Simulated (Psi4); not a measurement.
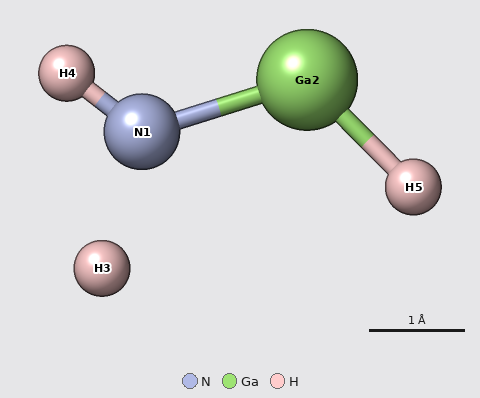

Fig. 1: The structure (ball-and-stick view, seen on its broad side; atoms are numbered from 1 in the order of the input). Sticks mark near contacts. Bond lengths as drawn: Ga–H 1.59 Å, Ga–N 1.83 Å and H–N 1.01 Å.

**GaNH$_{3}$: single-point calculation (part 1 of 2)**

GaNH$_{3}$, multiplicity 2, computed with B3LYP/def2-SVP, UKS, dispersion D3(BJ) (Psi4 1.11).

## The input (calc.py)
```python
import psi4

psi4.set_memory(1600000000)
psi4.set_num_threads(1)
psi4.core.set_output_file('run.log', False)

geom = psi4.geometry("""
0 2
N
Ga 1 1.825229
H 1 1.5121 2 123.79516
H 1 1.005722 3 111.89661 2 -179.9997
H 2 1.594126 1 116.86458 4 -179.93664
symmetry c1
""")

options = {'reference': 'uks'}
psi4.set_options(options)

psi4.set_options({'reference': 'uhf', 'stability_analysis': 'follow', 'max_attempts': 5})
psi4.energy('scf/def2-SVP')
psi4.set_options({'reference': 'uks', 'stability_analysis': 'none', 'guess': 'read', 'guess_mix': False})

e_tot, wfn = psi4.energy('b3lyp-d3bj2b/def2-SVP', return_wfn=True)
print(f'total energy {e_tot:.8f} hartree = {e_tot * 27.211386:.5f} eV')
for k, v in sorted(psi4.core.scalar_variables().items()):
    print(f'{k:45s} {v:18.10f}')
```

Hardware: 1 thread of Intel Xeon @ 2.50GHz (Skylake/Cascade Lake), 160 GiB of memory available, shared host.

Run as:
```bash
python calc.py
```

## Output
```
=> Loading Basis Set <=

    Name: DEF2-SVP
    Role: ORBITAL
    Keyword: BASIS

         ---------------------------------------------------------
                                   SCF
                              UHF Reference
                        1 Threads,   1525 MiB Core
         ---------------------------------------------------------

  ==> Geometry <==

    Molecular point group: c1
    Full point group: C1

    Geometry (in Angstrom), charge = 0, multiplicity = 2:

       Center              X                  Y                   Z               Mass
    ------------   -----------------  -----------------  -----------------  -----------------
         N            0.000018480147    -0.021667893058    -1.477002585974    14.003074004430
         GA           0.000018480147    -0.021667893058     0.348226414026    68.925573500000
         H            0.000018480147     1.234934775777    -2.318071039000     1.007825032230
         H            0.000023366201    -0.852411705030    -2.043872465338     1.007825032230
         H           -0.001562480952     1.400414451279     1.068585359525     1.007825032230

  Running in c1 symmetry.

  Rotational constants: A =      3.93626  B =      0.33929  C =      0.31237 [cm^-1]
  Rotational constants: A = 118005.96411  B =  10171.71521  C =   9364.52527 [MHz]
  Nuclear repulsion =   93.196116721309281

  Charge       = 0
  Multiplicity = 2
  Electrons    = 41
  Nalpha       = 21
  Nbeta        = 20

  ==> Algorithm <==

  SCF Algorithm Type is DF.
  DIIS enabled.
  MOM disabled.
  Fractional occupation disabled.
  Guess Type is SAD.
  Energy threshold   = 1.00e-06
  Density threshold  = 1.00e-06
  Integral threshold = 1.00e-12

  ==> Primary Basis <==

  Basis Set: DEF2-SVP
    Blend: DEF2-SVP
    Number of shells: 27
    Number of basis functions: 61
    Number of Cartesian functions: 65
    Spherical Harmonics?: true
    Max angular momentum: 2

   => Loading Basis Set <=

    Name: (DEF2-SVP AUX)
    Role: JKFIT
    Keyword: DF_BASIS_SCF

  ==> Integral Setup <==

  DFHelper Memory: AOs need 0.013 GiB; user supplied 1.118 GiB.
  SCF_SUBTYPE=INCORE selected. In-core MEM_DF algorithm will be used.
  Using in-core AOs.

  ==> MemDFJK: Density-Fitted J/K Matrices <==

    J tasked:                   Yes
    K tasked:                   Yes
    wK tasked:                   No
    Memory [MiB]:              1144
    Algorithm:                 Core
    Schwarz Cutoff:           1E-12
    Mask sparsity (%):       0.3225
    Fitting Condition:        1E-10

   => Auxiliary Basis Set <=

  Basis Set: (DEF2-SVP AUX)
    Blend: DEF2-UNIVERSAL-JKFIT
    Number of shells: 103
    Number of basis functions: 397
    Number of Cartesian functions: 524
    Spherical Harmonics?: true
    Max angular momentum: 5

  Minimum eigenvalue in the overlap matrix is 2.4736377576E-02.
  Reciprocal condition number of the overlap matrix is 5.8658614081E-03.
    Using symmetric orthogonalization.

  ==> Pre-Iterations <==

  SCF Guess: Superposition of Atomic Densities via on-the-fly atomic UHF (no occupation information).

   -------------------------
    Irrep   Nso     Nmo
   -------------------------
     A         61      61
   -------------------------
    Total      61      61
   -------------------------

  ==> Iterations <==

                           Total Energy        Delta E     RMS |[F,P]|

   @DF-UHF iter SAD: -1974.17914572969335   -1.97418e+03   0.00000e+00
   @DF-UHF iter   1: -1977.52358998401473   -3.34444e+00   3.68384e-02 DIIS/ADIIS
   @DF-UHF iter   2: -1977.70727997484551   -1.83690e-01   4.27629e-02 DIIS/ADIIS
   @DF-UHF iter   3: -1979.02045452998323   -1.31317e+00   2.34639e-03 DIIS/ADIIS
   @DF-UHF iter   4: -1979.03337825248263   -1.29237e-02   5.08257e-04 DIIS/ADIIS
   @DF-UHF iter   5: -1979.03497142018614   -1.59317e-03   2.60226e-04 DIIS/ADIIS
   @DF-UHF iter   6: -1979.03543415704712   -4.62737e-04   1.61968e-04 DIIS/ADIIS
   @DF-UHF iter   7: -1979.03564634357826   -2.12187e-04   1.22696e-04 DIIS/ADIIS
   @DF-UHF iter   8: -1979.03586486352128   -2.18520e-04   1.17605e-04 DIIS/ADIIS
   @DF-UHF iter   9: -1979.03627643249661   -4.11569e-04   1.10719e-04 DIIS/ADIIS
   @DF-UHF iter  10: -1979.03746962680975   -1.19319e-03   3.88863e-05 DIIS
   @DF-UHF iter  11: -1979.03739149875901    7.81281e-05   4.41420e-05 DIIS
   @DF-UHF iter  12: -1979.03748955823971   -9.80595e-05   1.27388e-05 DIIS
   @DF-UHF iter  13: -1979.03748809806439    1.46018e-06   1.15613e-05 DIIS
   @DF-UHF iter  14: -1979.03749316795142   -5.06989e-06   4.79151e-06 DIIS
   @DF-UHF iter  15: -1979.03749406988891   -9.01937e-07   6.70018e-07 DIIS
  Energy and wave function converged.

    Wavefunction stable under totally symmetric rotations.
    Lowest totally symmetric eigenvalue: 0.069746
    Lowest UHF->UHF stability eigenvalues:
       A 0.069746

    Stability analysis over.

  ==> Post-Iterations <==

   @Spin Contamination Metric:   1.481498323E-01
   @S^2 Expected:                7.500000000E-01
   @S^2 Observed:                8.981498323E-01
   @S   Expected:                5.000000000E-01
   @S   Observed:                5.000000000E-01

    Orbital Energies [Eh]
    ---------------------

    Alpha Occupied:

       1A   -378.779261     2A    -48.148558     3A    -42.489158
       4A    -42.488207     5A    -42.486070     6A    -15.556119
       7A     -6.391380     8A     -4.487066     9A     -4.485135
      10A     -4.480119    11A     -1.202608    12A     -1.195431
      13A     -1.194779    14A     -1.192942    15A     -1.189108
      16A     -1.012204    17A     -0.614729    18A     -0.516018
      19A     -0.463181    20A     -0.376692    21A     -0.304130

    Alpha Virtual:

      22A      0.065038    23A      0.101996    24A      0.189120
      25A      0.194952    26A      0.233349    27A      0.260868
      28A      0.409611    29A      0.427666    30A      0.497097
      31A      0.499129    32A      0.499650    33A      0.592745
      34A      0.612161    35A      0.661693    36A      0.809670
      37A      0.941310    38A      0.984147    39A      1.070059
      40A      1.132171    41A      1.165011    42A      1.320928
      43A      1.584094    44A      1.691616    45A      1.801447
      46A      1.818890    47A      1.827256    48A      1.961143
      49A      2.059570    50A      2.180186    51A      2.377430
      52A      2.390161    53A      2.405497    54A      2.440359
      55A      2.478535    56A      2.621984    57A      2.731164
      58A      2.908960    59A      3.009373    60A      3.188081
      61A      3.642290

    Beta Occupied:

       1A   -378.777234     2A    -48.147498     3A    -42.489230
       4A    -42.486612     5A    -42.486056     6A    -15.568882
       7A     -6.386784     8A     -4.485174     9A     -4.481313
      10A     -4.478487    11A     -1.203691    12A     -1.194186
      13A     -1.192815    14A     -1.191978    15A     -1.187855
      16A     -1.049408    17A     -0.606331    18A     -0.509640
      19A     -0.441485    20A     -0.405332

    Beta Virtual:

      21A      0.038659    22A      0.088804    23A      0.121107
      24A      0.194692    25A      0.212557    26A      0.259322
      27A      0.267677    28A      0.447979    29A      0.453978
      30A      0.517883    31A      0.534193    32A      0.551446
      33A      0.606476    34A      0.638894    35A      0.711380
      36A      0.822226    37A      0.938074    38A      0.996072
      39A      1.061013    40A      1.130697    41A      1.170707
      42A      1.295478    43A      1.603286    44A      1.706084
      45A      1.834417    46A      1.838146    47A      1.852573
      48A      1.983681    49A      2.073916    50A      2.186087
      51A      2.391007    52A      2.400848    53A      2.410451
      54A      2.447144    55A      2.473785    56A      2.588506
      57A      2.741172    58A      2.898171    59A      2.989296
      60A      3.170792    61A      3.632525

    Final Occupation by Irrep:
              A
    DOCC [    20 ]
    SOCC [     1 ]
    NA   [    21 ]
    NB   [    20 ]

  @DF-UHF Final Energy: -1979.03749406988891

   => Energetics <=

    Nuclear Repulsion Energy =             93.1961167213092807
    One-Electron Energy =               -2946.6442271347514179
    Two-Electron Energy =                 874.4106163435532153
    Total Energy =                      -1979.0374940698889077

  UHF NO Occupations:
  HONO-2 :   19  A 1.9969712
  HONO-1 :   20  A 1.9293594
  HONO-0 :   21  A 1.0000000
  LUNO+0 :   22  A 0.0706406
  LUNO+1 :   23  A 0.0030288
  LUNO+2 :   24  A 0.0023212
  LUNO+3 :   25  A 0.0002978

Computation Completed

Properties will be evaluated at   0.000000,   0.000000,   0.000000 [a0]

Properties computed using the SCF density matrix

 Multipole Moments:

 ------------------------------------------------------------------------------------
     Multipole            Electronic (a.u.)      Nuclear  (a.u.)        Total (a.u.)
 ------------------------------------------------------------------------------------

 L = 1.  Multiply by 2.5417464519 to convert [e a0] to [Debye]
 Dipole X            :          0.0019425           -0.0015465            0.0003960
 Dipole Y            :         -2.0116916            1.8133010           -0.1983905
 Dipole Z            :          5.2206381           -5.3618284           -0.1411903
 Magnitude           :                                                    0.2435029

 ------------------------------------------------------------------------------------

	total time  =          2 seconds =       0.03 minutes

   => Loading Basis Set <=

    Name: DEF2-SVP
    Role: ORBITAL
    Keyword: BASIS

   => B3LYP-D3(BJ): Empirical Dispersion <=

        s6 =       1.000000
        s8 =       1.988900
        a1 =       0.398100
        a2 =       4.421100

         ---------------------------------------------------------
                                   SCF
                              UKS Reference
                        1 Threads,   1525 MiB Core
         ---------------------------------------------------------

  ==> Geometry <==

    Molecular point group: c1
    Full point group: C1

    Geometry (in Angstrom), charge = 0, multiplicity = 2:
```

The Psi4 run behind this (5 atoms in its input) needed 11 s of wall time on one thread of Intel Xeon Platinum 8259CL (Skylake/Cascade Lake). The machine was shared with other jobs, which can slow a run.
